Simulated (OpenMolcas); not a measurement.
**A ladder of methods for BCNF2 (SMILES N#CB(F)F)**

BCNF2: 5 atoms, total charge 0, spin state singlet. SMILES: `N#CB(F)F`. Geometry: relaxed at PBE0-D4/def2-TZVP.

Quantity: the dipole moment, in D. The values are calculated.

```csv
level,kind,program,value (D),CPU time
SVWN5/6-311+G**,LDA,OpenMolcas,1.84,29 s
PBE/6-311+G**,GGA,OpenMolcas,1.83,37 s
revPBE/6-311+G**,GGA,OpenMolcas,1.83,35 s
TPSS/6-311+G**,meta-GGA,OpenMolcas,1.84,54 s
r2SCAN/6-311+G**,meta-GGA,OpenMolcas,1.82,47 s
B3LYP/6-311+G**,global hybrid,OpenMolcas,1.78,36 s
M06-2X/6-311+G**,hybrid meta-GGA,OpenMolcas,1.76,47 s
PBE0/6-311+G**,global hybrid,OpenMolcas,1.78,33 s
```

The values span 1.76 to 1.84 D. Magnitudes only. Times are those of the runs behind each value, whatever else they computed, on shared processors: orders of magnitude only.

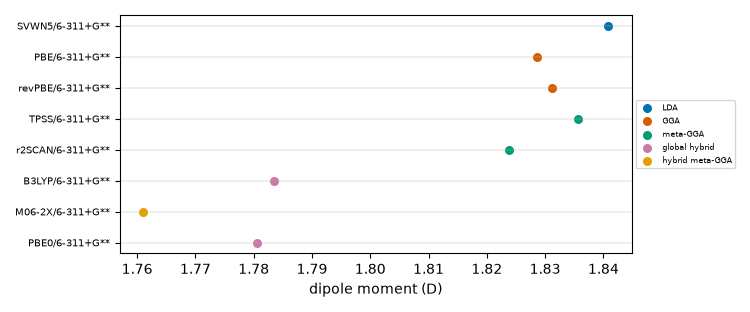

The values of the table, level by level.

Hardware for the timed runs behind this: one thread of Arm Neoverse V1. The hosts were shared with other jobs.
